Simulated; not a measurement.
# States layer by layer in C/Ni(111)

The density of states of C/Ni(111), projected onto the atoms of each layer (PBE, 6 × 6 k-points in the plane). Symbols along the top name the layers, the dashed line is the Fermi level. The brightest or darkest 1 % of values share one colour.

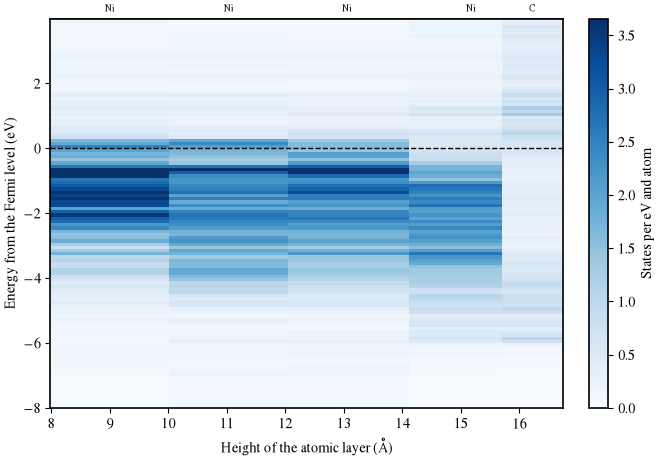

Within 1 eV of the Fermi level the Ni layers at 9.0 and 13.1 Å have the most states, 1.76 per eV and atom, and the C layer at 16.2 Å the fewest, 0.54. There is one C atom to 10.7 Å² of surface. C sits on the upper face alone, in fcc hollows; whether it would rather sit elsewhere isn't told here. The lower face is bare.

Unless a measurement is named, the values are calculated.

Measured cost: 17 min on 4 threads of Arm Neoverse V1, shared host (relaxation of atoms and DOS, PBE, spin-polarised, Ni8C, 18 atoms, k-mesh 6×6×1, cutoff 420 eV).
